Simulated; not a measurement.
## Nudged elastic band of C2H5NOSe

- system: C2H5NOSe, SMILES NCOC=[Se]
- method: RKS B3LYP/def2-SVP

One setting was made poor on purpose. It belongs to a series of runs on one base structure; here: band between the two ends. Figures and captions count atoms from 1; the log counts them from 0 in places.

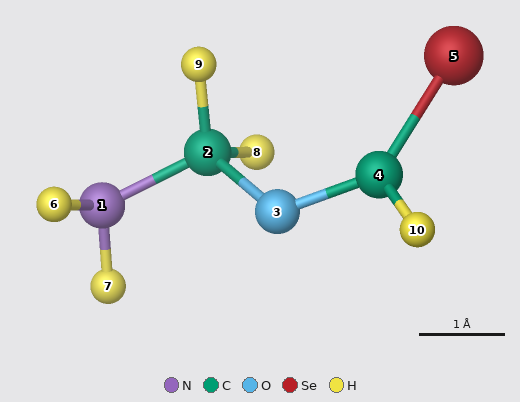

Fig. 1: The starting structure (ball-and-stick view, seen at a tilt; atoms are numbered from 1 in the order of the input).

**Results in brief**

| quantity | value |
| --- | --- |
| outcome | converged |
| highest image above the start | 0.354 eV |
| highest image above the end | 0.354 eV |
| hardware | 2 threads of Intel Xeon (Granite Rapids), 16 GiB of memory available, shared host |
| wall time | 2.3 min (CPU time 4.5 min) |
| peak memory | 0.3 GiB |

**Notes**

A deliberately poor setting: few images. Whether the highest image is a saddle point, and of what order, was not checked.

**The input**
```yaml
crystal:
  periodic: [false, false, false]
  atoms:
    - { symbol: "N", position_ang: [-0.026696, 1.14703, 1.432997] }
    - { symbol: C, position_ang: [-0.249615, 0.605669, 0.156281] }
    - { symbol: O, position_ang: [0.384941, -0.72327, 0.020734] }
    - { symbol: C, position_ang: [0.29585, -1.393624, -1.104482] }
    - { symbol: Se, position_ang: [-0.526372, -0.941204, -2.622943] }
    - { symbol: H, position_ang: [0.957491, 1.312992, 1.632674] }
    - { symbol: H, position_ang: [-0.433941, 0.590945, 2.181975] }
    - { symbol: H, position_ang: [-1.321724, 0.463643, -0.047405] }
    - { symbol: H, position_ang: [0.174712, 1.238895, -0.637423] }
    - { symbol: H, position_ang: [0.828554, -2.352175, -1.009509] }
basis:
  gaussian: { orbitals: def2-SVP }
hamiltonian:
  xc: b3lyp
neb:
  order_check: false
  images: 2
  f_tol: 0.05
  max_iterations: 60
  initial_path: idpp
  climbing: true
  final_atoms:
    - { symbol: "N", position_ang: [-0.02793808, 1.14645412, 1.43345124] }
    - { symbol: C, position_ang: [-0.24781125, 0.60664126, 0.15547681] }
    - { symbol: O, position_ang: [0.38781157, -0.72163472, 0.01972686] }
    - { symbol: C, position_ang: [0.29579873, -1.39364937, -1.10418635] }
    - { symbol: Se, position_ang: [-0.53152359, -0.94388967, -2.62087729] }
    - { symbol: H, position_ang: [-0.43699398, 0.58919692, 2.18055146] }
    - { symbol: H, position_ang: [0.95581111, 1.31178943, 1.63576186] }
    - { symbol: H, position_ang: [-1.31940702, 0.46444327, -0.05071955] }
    - { symbol: H, position_ang: [0.17796775, 1.2412111, -0.63641591] }
    - { symbol: H, position_ang: [0.82948477, -2.35166134, -1.00987014] }
```

Run as:
```bash
dft run input.yaml --threads 2 --pin off --max-ram 3072MiB --backend cpu --events-out ev --progress --plain --runs-dir out
```

**The program's output**
```
Engine: dft, x86_64-unknown-linux-gnu
Functional definition: B3LYP
  parameter a0 = 0.2
  parameter ax = 0.72
  parameter ac = 0.81
  exchange = (1 - a0 - ax)*slater_x + ax*b88_x + a0*exact_x
  correlation = (1 - ac)*vwn_rpa_c + ac*lyp_c
1240 factors; integrals over basis functions are off by at most 3.8e-4 eV
mean field evaluation 1: about -71024.2949 eV, gradient 5.3e1 eV
mean field evaluation 2: about -71016.5510 eV, gradient 7.7e1 eV
mean field evaluation 4: about -71030.1048 eV, gradient 5.4e0 eV
mean field evaluation 8: about -71030.1965 eV, gradient 1.9e-1 eV
mean field evaluation 16: about -71030.1966 eV, gradient 3.9e-5 eV
mean field -71030.19662550 eV, -2610.3115799905 hartree, gradient 3.9e-5 eV, S^2 0.000000; 0 other end points of the search recorded, 0 dependent functions left out
the calculation of the forces begins
reference -71030.19686708 eV, -2610.3115888687 hartree; 33, 33 occupied and 80, 80 virtual orbitals, 1240 factors
1240 factors; integrals over basis functions are off by at most 5.7e-4 eV
mean field evaluation 32: about -71030.1966 eV, gradient 3.9e-5 eV
mean field -71030.19663131 eV, -2610.3115802042 hartree, gradient 3.9e-5 eV, S^2 0.000000; 0 other end points of the search recorded, 0 dependent functions left out
[... from here on the field's lines of each further geometry are left out, up to the last ...]
NEB iter   1: max|band force component| = 2.149e0 eV/Å  barrier→ = 0.5509 eV  barrier← = 0.5509 eV  Δτ_max = 0.0854 Å  (109 SCF iters)
NEB iter   2: max|band force component| = 9.902e-1 eV/Å  barrier→ = 0.4202 eV  barrier← = 0.4202 eV  Δτ_max = 0.1740 Å  (62 SCF iters)
NEB iter   3: max|band force component| = 1.651e0 eV/Å  barrier→ = 0.5356 eV  barrier← = 0.5356 eV  Δτ_max = 0.0918 Å  (62 SCF iters)
NEB iter   4: max|band force component| = 5.016e-1 eV/Å  barrier→ = 0.3640 eV  barrier← = 0.3640 eV  Δτ_max = 0.0355 Å  (60 SCF iters)
NEB iter   5: max|band force component| = 3.392e-1 eV/Å  barrier→ = 0.3471 eV  barrier← = 0.3471 eV  CI = image 1  Δτ_max = 0.1797 Å  (58 SCF iters)
NEB iter   6: max|band force component| = 4.341e-1 eV/Å  barrier→ = 0.4080 eV  barrier← = 0.4080 eV  CI = image 1  Δτ_max = 0.0905 Å  (61 SCF iters)
NEB iter   7: max|band force component| = 5.462e-1 eV/Å  barrier→ = 0.4127 eV  barrier← = 0.4127 eV  CI = image 1  Δτ_max = 0.0550 Å  (58 SCF iters)
NEB iter   8: max|band force component| = 5.078e-1 eV/Å  barrier→ = 0.3926 eV  barrier← = 0.3926 eV  CI = image 1  Δτ_max = 0.0907 Å  (57 SCF iters)
NEB iter   9: max|band force component| = 5.276e-1 eV/Å  barrier→ = 0.3770 eV  barrier← = 0.3770 eV  CI = image 1  Δτ_max = 0.0910 Å  (58 SCF iters)
NEB iter  10: max|band force component| = 3.048e-1 eV/Å  barrier→ = 0.3556 eV  barrier← = 0.3556 eV  CI = image 1  Δτ_max = 0.0907 Å  (59 SCF iters)
NEB iter  11: max|band force component| = 4.479e-1 eV/Å  barrier→ = 0.3634 eV  barrier← = 0.3634 eV  CI = image 1  Δτ_max = 0.0455 Å  (60 SCF iters)
NEB iter  12: max|band force component| = 1.660e-1 eV/Å  barrier→ = 0.3517 eV  barrier← = 0.3517 eV  CI = image 1  Δτ_max = 0.0511 Å  (56 SCF iters)
NEB iter  13: max|band force component| = 1.366e-1 eV/Å  barrier→ = 0.3551 eV  barrier← = 0.3551 eV  CI = image 1  Δτ_max = 0.0262 Å  (57 SCF iters)
NEB iter  14: max|band force component| = 8.510e-2 eV/Å  barrier→ = 0.3553 eV  barrier← = 0.3553 eV  CI = image 1  Δτ_max = 0.0908 Å  (56 SCF iters)
NEB iter  15: max|band force component| = 1.950e-1 eV/Å  barrier→ = 0.3496 eV  barrier← = 0.3496 eV  CI = image 1  Δτ_max = 0.0241 Å  (59 SCF iters)
NEB iter  16: max|band force component| = 1.077e-1 eV/Å  barrier→ = 0.3496 eV  barrier← = 0.3496 eV  CI = image 1  Δτ_max = 0.0454 Å  (55 SCF iters)
NEB iter  17: max|band force component| = 1.578e-1 eV/Å  barrier→ = 0.3443 eV  barrier← = 0.3443 eV  CI = image 1  Δτ_max = 0.0795 Å  (57 SCF iters)
NEB iter  18: max|band force component| = 9.342e-2 eV/Å  barrier→ = 0.3524 eV  barrier← = 0.3524 eV  CI = image 1  Δτ_max = 0.0789 Å  (61 SCF iters)
NEB iter  19: max|band force component| = 1.123e-1 eV/Å  barrier→ = 0.3560 eV  barrier← = 0.3560 eV  CI = image 1  Δτ_max = 0.0120 Å  (59 SCF iters)
NEB iter  20: max|band force component| = 1.350e-1 eV/Å  barrier→ = 0.3555 eV  barrier← = 0.3555 eV  CI = image 1  Δτ_max = 0.0060 Å  (58 SCF iters)
NEB iter  21: max|band force component| = 1.155e-1 eV/Å  barrier→ = 0.3554 eV  barrier← = 0.3554 eV  CI = image 1  Δτ_max = 0.0120 Å  (49 SCF iters)
NEB iter  22: max|band force component| = 1.093e-1 eV/Å  barrier→ = 0.3551 eV  barrier← = 0.3551 eV  CI = image 1  Δτ_max = 0.0240 Å  (52 SCF iters)
NEB iter  23: max|band force component| = 9.857e-2 eV/Å  barrier→ = 0.3544 eV  barrier← = 0.3544 eV  CI = image 1  Δτ_max = 0.0480 Å  (53 SCF iters)
NEB iter  24: max|band force component| = 8.458e-2 eV/Å  barrier→ = 0.3515 eV  barrier← = 0.3515 eV  CI = image 1  Δτ_max = 0.0232 Å  (57 SCF iters)
NEB iter  25: max|band force component| = 5.852e-2 eV/Å  barrier→ = 0.3526 eV  barrier← = 0.3526 eV  CI = image 1  Δτ_max = 0.0957 Å  (55 SCF iters)
NEB iter  26: max|band force component| = 1.567e-1 eV/Å  barrier→ = 0.3442 eV  barrier← = 0.3442 eV  CI = image 1  Δτ_max = 0.0481 Å  (58 SCF iters)
NEB iter  27: max|band force component| = 5.883e-2 eV/Å  barrier→ = 0.3478 eV  barrier← = 0.3479 eV  CI = image 1  Δτ_max = 0.0958 Å  (57 SCF iters)
NEB iter  28: max|band force component| = 2.225e-1 eV/Å  barrier→ = 0.3384 eV  barrier← = 0.3384 eV  CI = image 1  Δτ_max = 0.0148 Å  (59 SCF iters)
NEB iter  29: max|band force component| = 1.514e-1 eV/Å  barrier→ = 0.3372 eV  barrier← = 0.3373 eV  CI = image 1  Δτ_max = 0.0480 Å  (55 SCF iters)
NEB iter  30: max|band force component| = 2.126e-1 eV/Å  barrier→ = 0.3307 eV  barrier← = 0.3307 eV  CI = image 1  Δτ_max = 0.0248 Å  (56 SCF iters)
NEB iter  31: max|band force component| = 1.363e-1 eV/Å  barrier→ = 0.3317 eV  barrier← = 0.3318 eV  CI = image 1  Δτ_max = 0.0480 Å  (58 SCF iters)
NEB iter  32: max|band force component| = 1.720e-1 eV/Å  barrier→ = 0.3229 eV  barrier← = 0.3229 eV  CI = image 1  Δτ_max = 0.0481 Å  (57 SCF iters)
NEB iter  33: max|band force component| = 1.001e-1 eV/Å  barrier→ = 0.3310 eV  barrier← = 0.3310 eV  CI = image 1  Δτ_max = 0.0481 Å  (57 SCF iters)
NEB iter  34: max|band force component| = 3.224e-1 eV/Å  barrier→ = 0.3387 eV  barrier← = 0.3387 eV  CI = image 1  Δτ_max = 0.0241 Å  (57 SCF iters)
NEB iter  35: max|band force component| = 1.384e-1 eV/Å  barrier→ = 0.3427 eV  barrier← = 0.3427 eV  CI = image 1  Δτ_max = 0.0481 Å  (57 SCF iters)
NEB iter  36: max|band force component| = 1.374e-1 eV/Å  barrier→ = 0.3499 eV  barrier← = 0.3499 eV  CI = image 1  Δτ_max = 0.0481 Å  (59 SCF iters)
NEB iter  37: max|band force component| = 1.523e-1 eV/Å  barrier→ = 0.3549 eV  barrier← = 0.3549 eV  CI = image 1  Δτ_max = 0.0844 Å  (56 SCF iters)
NEB iter  38: max|band force component| = 1.521e-1 eV/Å  barrier→ = 0.3567 eV  barrier← = 0.3567 eV  CI = image 1  Δτ_max = 0.0091 Å  (59 SCF iters)
NEB iter  39: max|band force component| = 1.187e-1 eV/Å  barrier→ = 0.3557 eV  barrier← = 0.3557 eV  CI = image 1  Δτ_max = 0.0233 Å  (55 SCF iters)
the calculation of the forces begins
reference -71029.88777838 eV, -2610.3002300682 hartree; 33, 33 occupied and 80, 80 virtual orbitals, 1240 factors
1240 factors; integrals over basis functions are off by at most 4.2e-4 eV
mean field -71029.84239647 eV, -2610.2985623139 hartree, gradient 8.0e-5 eV, S^2 0.000000; 1 other end points of the search recorded, 0 dependent functions left out
the calculation of the forces begins
reference -71029.84263319 eV, -2610.2985710133 hartree; 33, 33 occupied and 80, 80 virtual orbitals, 1240 factors
NEB iter  40: max|band force component| = 3.747e-2 eV/Å  barrier→ = 0.3542 eV  barrier← = 0.3542 eV  CI = image 1  Δτ_max = 0.0000 Å  (110 SCF iters)
```

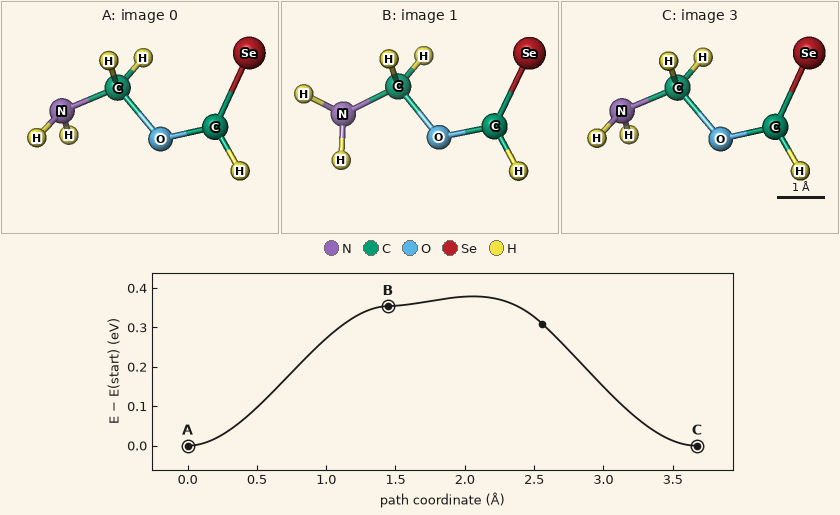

Fig. 2: Images of the last band (counted from 0; ball-and-stick, seen at a tilt) above the energy along the path; the line is a cubic interpolation that uses the forces. The highest image is number 1, 0.354 eV above the start and 0.354 eV above the end (the climbing image); start and end have the same energy. The path is 3.67 Å long. The band converged in 40 iterations.

```
Total energy: -71029.84263319 eV, -2610.2985710133 hartree
Atom 0 at    -0.046160     0.969743     1.543920 Å, force     0.045512     0.009573    -0.010715 eV/Å
Atom 1 at    -0.186695     0.591986     0.155015 Å, force    -0.000690     0.006602     0.021659 eV/Å
Atom 2 at     0.137318    -0.805629     0.075015 Å, force    -0.011490    -0.016308    -0.006308 eV/Å
Atom 3 at     0.044681    -1.452233    -1.070251 Å, force     0.035509     0.009287    -0.003245 eV/Å
Atom 4 at    -0.420948    -0.825823    -2.669294 Å, force    -0.007955    -0.001341     0.001377 eV/Å
Atom 5 at     0.456741     1.852576     1.619947 Å, force    -0.008150    -0.008382    -0.001849 eV/Å
Atom 6 at     0.520981     0.271007     2.024671 Å, force    -0.029170     0.002539    -0.000592 eV/Å
Atom 7 at    -1.220307     0.716678    -0.214763 Å, force    -0.008885    -0.004480    -0.000572 eV/Å
Atom 8 at     0.476877     1.135701    -0.545318 Å, force    -0.003736     0.006139    -0.001581 eV/Å
Atom 9 at     0.320714    -2.505106    -0.916043 Å, force    -0.010946    -0.003629     0.001827 eV/Å
Dipole moment:     0.341684     0.152029     0.376403 e Å
this run last wrote the band of iteration 40 to [file]
```

**The last band as extended XYZ (Å, eV, eV/Å)**
```
10
Properties=species:S:1:pos:R:3:forces:R:3 image=0 energy=-71030.19662
N    -0.0267    1.1470    1.4330    0.0004   0.0001   0.0020
C    -0.2496    0.6057    0.1563   -0.0008  -0.0015  -0.0016
O     0.3849   -0.7233    0.0207    0.0009   0.0009  -0.0009
C     0.2959   -1.3936   -1.1045    0.0034  -0.0007   0.0088
Se   -0.5264   -0.9412   -2.6229   -0.0024   0.0004  -0.0042
H     0.9575    1.3130    1.6327   -0.0010  -0.0005  -0.0003
H    -0.4339    0.5909    2.1820    0.0000   0.0004  -0.0011
H    -1.3217    0.4636   -0.0474    0.0007   0.0010  -0.0001
H     0.1747    1.2389   -0.6374   -0.0002  -0.0001   0.0003
H     0.8286   -2.3522   -1.0095   -0.0011   0.0000  -0.0029
10
Properties=species:S:1:pos:R:3:forces:R:3 image=1 energy=-71029.84240
N    -0.0462    0.9697    1.5439    0.0455   0.0096  -0.0107
C    -0.1867    0.5920    0.1550   -0.0007   0.0066   0.0217
O     0.1373   -0.8056    0.0750   -0.0115  -0.0163  -0.0063
C     0.0447   -1.4522   -1.0703    0.0355   0.0093  -0.0032
Se   -0.4209   -0.8258   -2.6693   -0.0080  -0.0013   0.0014
H     0.4567    1.8526    1.6199   -0.0081  -0.0084  -0.0018
H     0.5210    0.2710    2.0247   -0.0292   0.0025  -0.0006
H    -1.2203    0.7167   -0.2148   -0.0089  -0.0045  -0.0006
H     0.4769    1.1357   -0.5453   -0.0037   0.0061  -0.0016
H     0.3207   -2.5051   -0.9160   -0.0109  -0.0036   0.0018
10
Properties=species:S:1:pos:R:3:forces:R:3 image=2 energy=-71029.88754
N     0.5208    1.1170    1.3325    0.1819   0.0478  -0.0736
C    -0.0042    0.6419    0.0904    0.0569   0.0127  -0.0222
O     0.0319   -0.8070    0.1055   -0.0319   0.0049   0.0099
C    -0.1668   -1.4909   -1.0032   -0.0156  -0.0092   0.0180
Se   -0.6402   -0.8961   -2.6134   -0.0088  -0.0084  -0.0080
H    -0.1290    1.6584    1.8836   -0.3370  -0.0848   0.1479
H     0.9102    0.3665    1.8967    0.0995   0.0250  -0.0388
H    -1.0454    0.9600   -0.1017    0.0575   0.0732   0.0288
H     0.5993    0.9588   -0.7770    0.0342  -0.0551  -0.0765
H     0.0066   -2.5596   -0.8105   -0.0367  -0.0060   0.0144
10
Properties=species:S:1:pos:R:3:forces:R:3 image=3 energy=-71030.19663
N    -0.0283    1.1463    1.4336    0.0004   0.0000   0.0002
C    -0.2479    0.6066    0.1555   -0.0017   0.0008   0.0010
O     0.3879   -0.7216    0.0197    0.0012  -0.0008   0.0001
C     0.2962   -1.3935   -1.1043    0.0004   0.0013   0.0003
Se   -0.5310   -0.9437   -2.6210    0.0000  -0.0005  -0.0002
H    -0.4374    0.5889    2.1805   -0.0002   0.0003  -0.0001
H     0.9554    1.3118    1.6360   -0.0003   0.0001  -0.0003
H    -1.3195    0.4643   -0.0509    0.0007   0.0009  -0.0002
H     0.1779    1.2413   -0.6363   -0.0003  -0.0012   0.0002
H     0.8300   -2.3515   -1.0100   -0.0003  -0.0009  -0.0010
```
